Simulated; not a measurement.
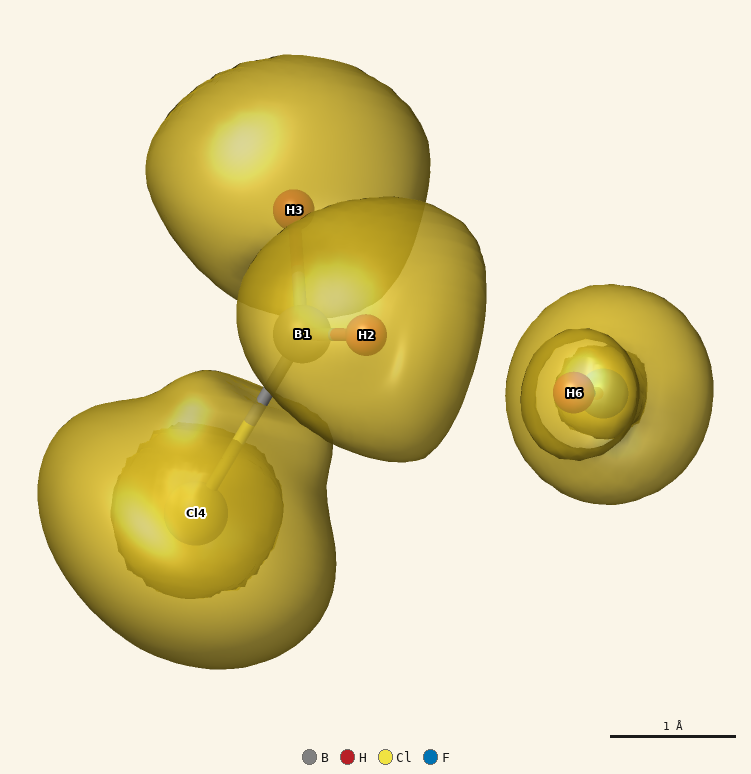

BClH$_{2}$···HF. Isosurface of the electron localisation function at 0.75 (yellow), seen across its widest extent. Core shells and regions of very low density are left out.

The calculation used RKS PBE-D4/def2-SVP.

```yaml
atoms:
  - { symbol: B, position_ang: [-0.0351, 0.2314, -0.0307] }
  - { symbol: H, position_ang: [-0.0774, 0.4118, 1.1593] }
  - { symbol: H, position_ang: [1.0043, 0.1029, -0.6339] }
  - { symbol: Cl, position_ang: [-1.5324, 0.3708, -0.9301] }
  - { symbol: F, position_ang: [-0.0692, -2.0956, 0.9236] }
  - { symbol: H, position_ang: [-0.1951, -1.4042, 1.5371] }
```

Where are the electrons localised?

Answer. The surface consists of two regions around hydrogen nuclei, one region on Cl in which the atom's valence shell and bonds are merged and one joined region spread over several atoms (F, H), in which their bonds and any lone pairs are merged.

Values along some short contacts:
B1···H6 (2.27 Å): the ELF dips to about 0.05 between them. B–Cl (1.75 Å): the ELF peaks at about 0.90 between the atoms: a polar covalent bond.

The PBE-D4/def2-SVP relaxation behind this (6 atoms in its input) needed 11 s (wall time) on one thread of Arm Neoverse V2, with a peak memory of 0.12 GiB. Command: `dft run input.yaml --threads 1 --pin off --max-ram 2048MiB --backend cpu --events-out ev --progress --plain --runs-dir out`. The host was shared, and the program was a development build.
